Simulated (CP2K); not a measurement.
# NEXAFS of ethylene sulfite from linear-response TDDFT, part 2 of 2

Aim: the absorption lines of gas-phase ethylene sulfite (C K edge), atom by atom, and how they depend on functional, basis and the core-level correction.

CP2K 2026.2; core excitations of ethylene sulfite by linear-response TDDFT with core-valence separation.

So far. Step 4 (GW2X correction, C K edge): Against PBEh(45%) in aug-cc-pVDZ, the leading line moves by +6.30 eV, to 291.06 eV. Step 5 (Another functional, C K edge): Against PBEh(45%) in aug-cc-pVDZ, the leading line moves by -14.83 eV, to 269.93 eV; the strength of C4's goes from 0.0448 to 0.0030, so the two may not be the same state.

## 6. Another basis, C K edge

Level of this step: core excitations by linear-response TDDFT with core-valence separation, all-electron GAPW, PBEh(45%) (CP2K).

Changed: basis from aug-cc-pVDZ to pc-1.

Contents of run.inp:

```
&GLOBAL
  PROJECT mol
  RUN_TYPE ENERGY
  PRINT_LEVEL LOW
  PREFERRED_DIAG_LIBRARY SCALAPACK
&END GLOBAL
&FORCE_EVAL
  &DFT
    BASIS_SET_FILE_NAME EMSL_BASIS_SETS
    POTENTIAL_FILE_NAME POTENTIAL
    AUTO_BASIS RI_XAS MEDIUM
    CHARGE 0
    &MGRID
      CUTOFF 300
      REL_CUTOFF 50
      NGRIDS 5
    &END MGRID
    &QS
      METHOD GAPW
    &END QS
    &POISSON
      PERIODIC NONE
      PSOLVER WAVELET
    &END POISSON
    &SCF
      SCF_GUESS ATOMIC
      EPS_SCF 1.0E-07
      MAX_SCF 60
    &END SCF
    &XC
      &XC_FUNCTIONAL
        &HYB_GGA_XC_PBEH
          _BETA 0.45
        &END HYB_GGA_XC_PBEH
      &END XC_FUNCTIONAL
      &HF
        FRACTION 0.45
        &MEMORY
          MAX_MEMORY 3600
        &END MEMORY
      &END HF
    &END XC
    &XAS_TDP
      &DONOR_STATES
        DEFINE_EXCITED BY_INDEX
        ATOM_LIST 4
        STATE_TYPES 1s
        N_SEARCH 10
        LOCALIZE
      &END DONOR_STATES
      TAMM_DANCOFF T
      N_EXCITED 30
      GRID C 150 200
      &KERNEL
        RI_REGION 3
        &XC_FUNCTIONAL
          &HYB_GGA_XC_PBEH
            _BETA 0.45
          &END HYB_GGA_XC_PBEH
        &END XC_FUNCTIONAL
        &EXACT_EXCHANGE
          FRACTION 0.45
        &END EXACT_EXCHANGE
      &END KERNEL
    &END XAS_TDP
    &LOCALIZE
    &END LOCALIZE
  &END DFT
  &SUBSYS
    &CELL
      ABC 13 13 13
      PERIODIC NONE
    &END CELL
    &TOPOLOGY
      &CENTER_COORDINATES
      &END CENTER_COORDINATES
    &END TOPOLOGY
    &COORD
      O     2.541262   -0.002134   -0.369723
      S     1.403648   -0.674344   -0.985846
      O     0.494504   -1.337434    0.253311
      C    -0.668349   -0.530255    0.593560
      C    -0.470360    0.801688   -0.118477
      O     0.226127    0.443840   -1.349163
      H    -1.565294   -1.058823    0.242420
      H    -0.697669   -0.423432    1.685114
      H     0.146645    1.501235    0.462469
      H    -1.410515    1.279660   -0.413664
    &END COORD
    &KIND O
      BASIS_SET pc-1
      POTENTIAL ALL
    &END KIND
    &KIND S
      BASIS_SET pc-1
      POTENTIAL ALL
    &END KIND
    &KIND C
      BASIS_SET pc-1
      POTENTIAL ALL
    &END KIND
    &KIND H
      BASIS_SET pc-1
      POTENTIAL ALL
    &END KIND
  &END SUBSYS
&END FORCE_EVAL
```

On the command line:

```bash
> OMP_NUM_THREADS=2 cp2k.psmp -i run.inp -o run.out
```

Numbers of over 12 decimals in the logs are rounded to 6 here.

The program printed:

```text
 [... SCF ...]
 Total energy:                                              -701.902863
 [...]
  # Start of calculations for donor state of type 1s for atom   4 of kind C
    The following localized MO(s) have been associated with the donor state(s)
    based on the overlap with the components of a minimal STO basis:
                                             Spin   MO index     overlap(sum)
                                                1          6          0.99876
    The next best overlap for spin 1 is 0.00000 for MO with index    1
    Mulliken population analysis retricted to the associated MO(s) yields:
                                                  Spin  MO index     charge
                                                     1         6      0.999
    Calculations done:
    First singlet XAS excitation energy (eV):                284.582741
  !===========================================================================!
  !     End of TDDFPT driven X-rays absorption spectroscopy calculations      !
  !===========================================================================!
 ENERGY| Total FORCE_EVAL ( QS ) energy [hartree]           -701.902863
```

Run time: 37 s. Hardware: 2 threads of Arm Neoverse V2, shared host; peak memory 1.3 GiB; 57 s of CPU time.

Against PBEh(45%) in aug-cc-pVDZ, the leading line moves by -0.18 eV, to 284.58 eV; the strength of C4's goes from 0.0448 to 0.0514. The next line of C4 over the strength cut lies 1.29 eV higher, against 0.96.

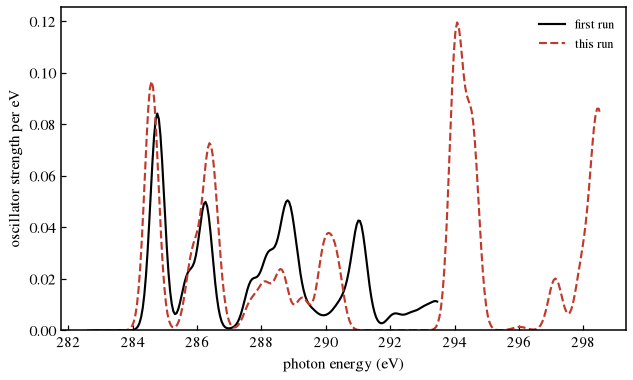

This run beside the first.

## 7. Full TDDFT, C K edge

Changed: the Tamm–Dancoff approximation dropped. The orbitals of the earlier run with this functional and basis are copied in, so most of the SCF is skipped.

Contents of run.inp:

```
&GLOBAL
  PROJECT mol
  RUN_TYPE ENERGY
  PRINT_LEVEL LOW
  PREFERRED_DIAG_LIBRARY SCALAPACK
&END GLOBAL
&FORCE_EVAL
  &DFT
    BASIS_SET_FILE_NAME EMSL_BASIS_SETS
    POTENTIAL_FILE_NAME POTENTIAL
    AUTO_BASIS RI_XAS MEDIUM
    CHARGE 0
    &MGRID
      CUTOFF 300
      REL_CUTOFF 50
      NGRIDS 5
    &END MGRID
    &QS
      METHOD GAPW
    &END QS
    &POISSON
      PERIODIC NONE
      PSOLVER WAVELET
    &END POISSON
    &SCF
      SCF_GUESS RESTART
      EPS_SCF 1.0E-07
      MAX_SCF 60
    &END SCF
    &XC
      &XC_FUNCTIONAL
        &HYB_GGA_XC_PBEH
          _BETA 0.45
        &END HYB_GGA_XC_PBEH
      &END XC_FUNCTIONAL
      &HF
        FRACTION 0.45
        &MEMORY
          MAX_MEMORY 3600
        &END MEMORY
      &END HF
    &END XC
    &XAS_TDP
      &DONOR_STATES
        DEFINE_EXCITED BY_INDEX
        ATOM_LIST 4
        STATE_TYPES 1s
        N_SEARCH 10
        LOCALIZE
      &END DONOR_STATES
      TAMM_DANCOFF F
      N_EXCITED 30
      GRID C 150 200
      &KERNEL
        RI_REGION 3
        &XC_FUNCTIONAL
          &HYB_GGA_XC_PBEH
            _BETA 0.45
          &END HYB_GGA_XC_PBEH
        &END XC_FUNCTIONAL
        &EXACT_EXCHANGE
          FRACTION 0.45
        &END EXACT_EXCHANGE
      &END KERNEL
    &END XAS_TDP
    &LOCALIZE
    &END LOCALIZE
  &END DFT
  &SUBSYS
    &CELL
      ABC 13 13 13
      PERIODIC NONE
    &END CELL
    &TOPOLOGY
      &CENTER_COORDINATES
      &END CENTER_COORDINATES
    &END TOPOLOGY
    &COORD
      O     2.541262   -0.002134   -0.369723
      S     1.403648   -0.674344   -0.985846
      O     0.494504   -1.337434    0.253311
      C    -0.668349   -0.530255    0.593560
      C    -0.470360    0.801688   -0.118477
      O     0.226127    0.443840   -1.349163
      H    -1.565294   -1.058823    0.242420
      H    -0.697669   -0.423432    1.685114
      H     0.146645    1.501235    0.462469
      H    -1.410515    1.279660   -0.413664
    &END COORD
    &KIND O
      BASIS_SET aug-cc-pVDZ
      POTENTIAL ALL
    &END KIND
    &KIND S
      BASIS_SET aug-cc-pVDZ
      POTENTIAL ALL
    &END KIND
    &KIND C
      BASIS_SET aug-cc-pVDZ
      POTENTIAL ALL
    &END KIND
    &KIND H
      BASIS_SET aug-cc-pVDZ
      POTENTIAL ALL
    &END KIND
  &END SUBSYS
&END FORCE_EVAL
```

The program printed:

```text
 [... SCF ...]
 Total energy:                                              -702.031540
 [...]
  # Start of calculations for donor state of type 1s for atom   4 of kind C
    The following localized MO(s) have been associated with the donor state(s)
    based on the overlap with the components of a minimal STO basis:
                                             Spin   MO index     overlap(sum)
                                                1          6          0.99338
    The next best overlap for spin 1 is 0.00000 for MO with index    1
    Mulliken population analysis retricted to the associated MO(s) yields:
                                                  Spin  MO index     charge
                                                     1         6      0.993
    Calculations done:
    First singlet XAS excitation energy (eV):                284.760003
  !===========================================================================!
  !     End of TDDFPT driven X-rays absorption spectroscopy calculations      !
  !===========================================================================!
 ENERGY| Total FORCE_EVAL ( QS ) energy [hartree]           -702.031540
```

It took 20 s on 2 threads; peak memory 1.8 GiB.

Against PBEh(45%) in aug-cc-pVDZ, the leading lines stay where they were.

## 8. Scalar relativity, C K edge

Changed: relativity from none to ZORA.

Contents of run.inp:

```
&GLOBAL
  PROJECT mol
  RUN_TYPE ENERGY
  PRINT_LEVEL LOW
  PREFERRED_DIAG_LIBRARY SCALAPACK
&END GLOBAL
&FORCE_EVAL
  &DFT
    BASIS_SET_FILE_NAME EMSL_BASIS_SETS
    POTENTIAL_FILE_NAME POTENTIAL
    AUTO_BASIS RI_XAS MEDIUM
    CHARGE 0
    &MGRID
      CUTOFF 300
      REL_CUTOFF 50
      NGRIDS 5
    &END MGRID
    &QS
      METHOD GAPW
    &END QS
    &POISSON
      PERIODIC NONE
      PSOLVER WAVELET
    &END POISSON
    &SCF
      SCF_GUESS ATOMIC
      EPS_SCF 1.0E-07
      MAX_SCF 60
    &END SCF
    &RELATIVISTIC
      METHOD ZORA
      ZORA_TYPE MP
      TRANSFORMATION ATOM
    &END RELATIVISTIC
    &XC
      &XC_FUNCTIONAL
        &HYB_GGA_XC_PBEH
          _BETA 0.45
        &END HYB_GGA_XC_PBEH
      &END XC_FUNCTIONAL
      &HF
        FRACTION 0.45
        &MEMORY
          MAX_MEMORY 3600
        &END MEMORY
      &END HF
    &END XC
    &XAS_TDP
      &DONOR_STATES
        DEFINE_EXCITED BY_INDEX
        ATOM_LIST 4
        STATE_TYPES 1s
        N_SEARCH 10
        LOCALIZE
      &END DONOR_STATES
      TAMM_DANCOFF T
      N_EXCITED 30
      GRID C 150 200
      &KERNEL
        RI_REGION 3
        &XC_FUNCTIONAL
          &HYB_GGA_XC_PBEH
            _BETA 0.45
          &END HYB_GGA_XC_PBEH
        &END XC_FUNCTIONAL
        &EXACT_EXCHANGE
          FRACTION 0.45
        &END EXACT_EXCHANGE
      &END KERNEL
    &END XAS_TDP
    &LOCALIZE
    &END LOCALIZE
  &END DFT
  &SUBSYS
    &CELL
      ABC 13 13 13
      PERIODIC NONE
    &END CELL
    &TOPOLOGY
      &CENTER_COORDINATES
      &END CENTER_COORDINATES
    &END TOPOLOGY
    &COORD
      O     2.541262   -0.002134   -0.369723
      S     1.403648   -0.674344   -0.985846
      O     0.494504   -1.337434    0.253311
      C    -0.668349   -0.530255    0.593560
      C    -0.470360    0.801688   -0.118477
      O     0.226127    0.443840   -1.349163
      H    -1.565294   -1.058823    0.242420
      H    -0.697669   -0.423432    1.685114
      H     0.146645    1.501235    0.462469
      H    -1.410515    1.279660   -0.413664
    &END COORD
    &KIND O
      BASIS_SET aug-cc-pVDZ
      POTENTIAL ALL
    &END KIND
    &KIND S
      BASIS_SET aug-cc-pVDZ
      POTENTIAL ALL
    &END KIND
    &KIND C
      BASIS_SET aug-cc-pVDZ
      POTENTIAL ALL
    &END KIND
    &KIND H
      BASIS_SET aug-cc-pVDZ
      POTENTIAL ALL
    &END KIND
  &END SUBSYS
&END FORCE_EVAL
```

The program printed:

```text
 [... SCF ...]
 Total energy:                                              -703.816005
 [...]
  # Start of calculations for donor state of type 1s for atom   4 of kind C
    The following localized MO(s) have been associated with the donor state(s)
    based on the overlap with the components of a minimal STO basis:
                                             Spin   MO index     overlap(sum)
                                                1          6          0.98940
    The next best overlap for spin 1 is 0.00000 for MO with index    1
    Mulliken population analysis retricted to the associated MO(s) yields:
                                                  Spin  MO index     charge
                                                     1         6      0.989
    Calculations done:
    First singlet XAS excitation energy (eV):                285.057080
  !===========================================================================!
  !     End of TDDFPT driven X-rays absorption spectroscopy calculations      !
  !===========================================================================!
 ENERGY| Total FORCE_EVAL ( QS ) energy [hartree]           -703.816005
```

The job ended after 64 s (2 threads; peak memory 1.9 GiB; 1.8 min of CPU time).

Against PBEh(45%) in aug-cc-pVDZ, the leading line moves by +0.30 eV, to 285.06 eV.

## 9. The C K edge level by level

| level | exact exchange (%) | C4 (eV) |
| --- | --- | --- |
| PBE | 0 | 269.93 |
| PBEh(45%) | 45 | 284.76 |
| PBEh(45%) + GW2X | 45 | 291.06 |

Leading lines.

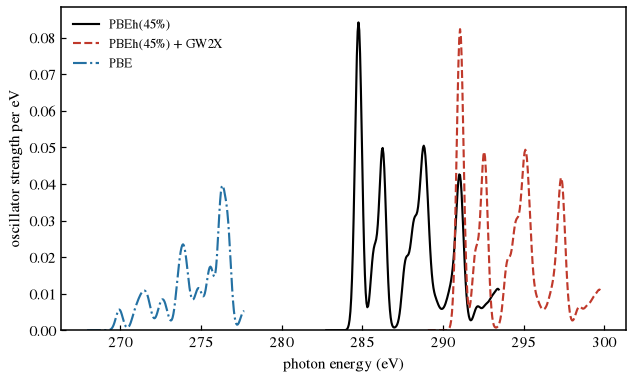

The spectrum at each level.

## 10. Summary of results

* C 1s ionisation energy, PBEh(45%) + GW2X: C4 294.53 eV
* C K edge, leading lines, PBEh(45%) + GW2X: C4 291.06 eV

In words: ZORA raises the C K line by 0.30 eV in this basis. At the C K edge the leading line of C4 moves from 269.9 eV (PBE) to 284.8 eV (PBEh(45%)); with GW2X it lies at 291.1 eV (PBEh(45%)). Lines are vertical, at one geometry, with no vibrational structure. GW2X ionisation energies and lines can be off by 1 to 2 eV either way, and a good line position may hide errors that cancel. Atoms with the same bonds but other surroundings in this conformer are left out. These values hold no scalar relativity, about 0.1 eV for C 1s. Rydberg lines, and the discretised continuum above threshold, depend on the basis and the box.

[Banner, clock and machine lines of the logs are left out without a mark of their own.]

[Logs are printed without paths, hosts, clocks, repeated set-up lines and the standing remarks that a program may print on its own settings, such as how far it seeks lower states.]

[Hosts, paths, dates, database ids (printed as entryN), source tags and the programs' standing remarks are cut or masked in the printed files.]
